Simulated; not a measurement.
The input:

```
crystal:
  lattice:
    - [4.14720004, 0.0, 0.0]
    - [-2.07360002, 3.5915805892, 0.0]
    - [0.0, 0.0, 9.5332365342]
  atoms:
    - { symbol: At, position: [0.6666666667, 0.3333333333, 0.8307104783] }
    - { symbol: At, position: [0.3333333333, 0.6666666667, 0.1692895217] }
    - { symbol: V, position: [0.0, 0.0, 0.0], spin: 2.94 }
basis:
  ecutwfc: 600
  ecutrho_ratio: 5
kpoints:
  mp_grid: { grid: [6, 6, 4] }
  band_path:
    path:
      - [[0.0, 0.0, 0.0], [0.5, 0.0, 0.0], [0.33333333, 0.33333333, 0.0], [0.0, 0.0, 0.0], [0.0, 0.0, 0.5], [0.5, 0.0, 0.5], [0.33333333, 0.33333333, 0.5], [0.0, 0.0, 0.5]]
      - [[0.5, 0.0, 0.5], [0.5, 0.0, 0.0]]
      - [[0.33333333, 0.33333333, 0.5], [0.33333333, 0.33333333, 0.0]]
    npoints: 14
hamiltonian:
  xc: pbesol
scf:
  occupations: { method: gaussian, width: 0.05 }
  lower_state_search: "off"
  n_extra_bands: 16
output:
  forces: true
  stress: true
  eigenvalues: true
  populations: true
  dos: { projected: true, de: 0.02, nscf_kmesh: { grid: [9, 9, 6] } }
  bader: false
  write_density: true
  write_potential: true
  elf: true
  volumetric_format: npy
magnetization:
  spin_polarized: true
checkpoint:
  read: start.run
  write: ck
  compress: false
  write_wavefunctions: false
  write_every: 100000
```

Run as:
```bash
dft run input.yaml --threads 4 --pin off --max-ram 4096MiB --backend cpu --events-out ev --progress --plain --runs-dir out
```

What will the band structure and density of states look like? The path is Γ–M–K–Γ–A–L–H–A|L–M|H–K.

The material is gapped. The gap along this path is 0.90 eV, from the valence-band top between H and A to the conduction-band bottom between A and L; the smallest direct gap, between A and L, is only slightly larger at 0.91 eV. The top filled level has spin up and the bottom empty one spin up. By projected weight, the top eV of the valence band is V 3d almost alone; the bottom eV of the conduction band is V 3d (80 %) and At 6p (20 %). Both edges come from the same d shell, so this is a d–d gap. The two spin channels differ: the cell has a net moment of 3.0 μB, with spin up in the majority. Over the range shown, the centre of the V 3d weight lies 0.4 eV above the Fermi level, and about 40 % of the shell is filled. The centres of the two spins are 2.2 eV apart (the exchange splitting).

The structure was built from a prototype or by substitution, so it need not be a known phase. Spin-orbit coupling is left out, which matters for At.

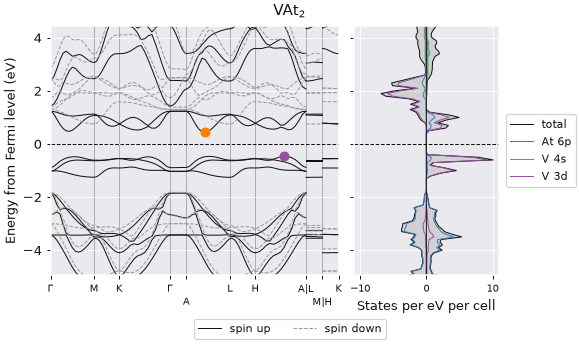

Band structure and density of states. Energies are counted from the Fermi level. The partial curves are projected on Löwdin-orthogonalised atomic shells. Spin-down states are drawn negative.

Run time: the run behind this (3 atoms in its input, 3 SCF iterations) took 27 s of wall time on 4 threads (processor not recorded). The program was a development build.
